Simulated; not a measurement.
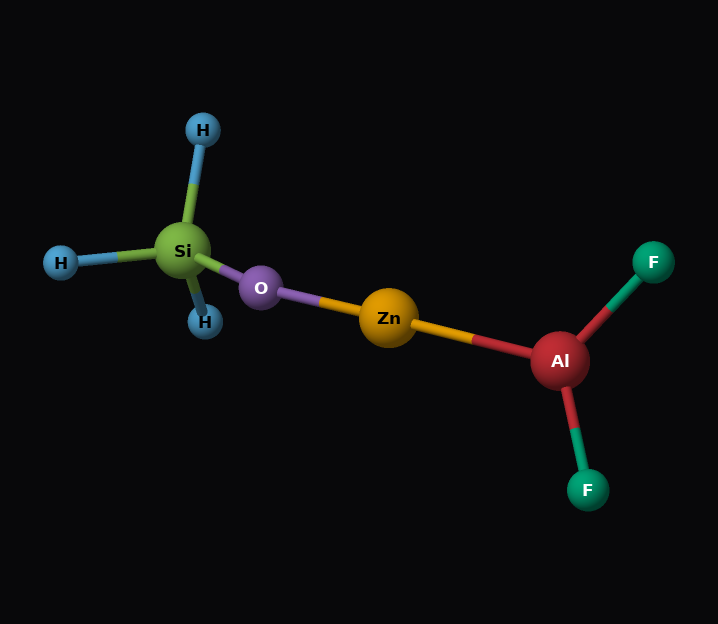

Figure made from data computed with an electronic-structure code.

Rendered structure (ball-and-stick style).

State: charge +1, doublet. Geometry: the geometry of the neutral molecule.

**Which formula does it have?**

AlF₂H₃OSiZn⁺, 9 atoms: 1 aluminium, 2 fluorine, 3 hydrogen, 1 oxygen, 1 silicon and 1 zinc.

**Count the bonded pairs by element.**

3 Si–H, 2 Al–F, 1 O–Zn, 1 O–Si, 1 Al–Zn. Sticks follow a distance rule.

Timing: the PBE-D4/def2-TZVPP run behind this (9 atoms in its input) took 8 s on one NVIDIA H100 GPU, with 2 threads of AMD EPYC 7R13. The host and GPU were shared with other jobs. The program was a development build.
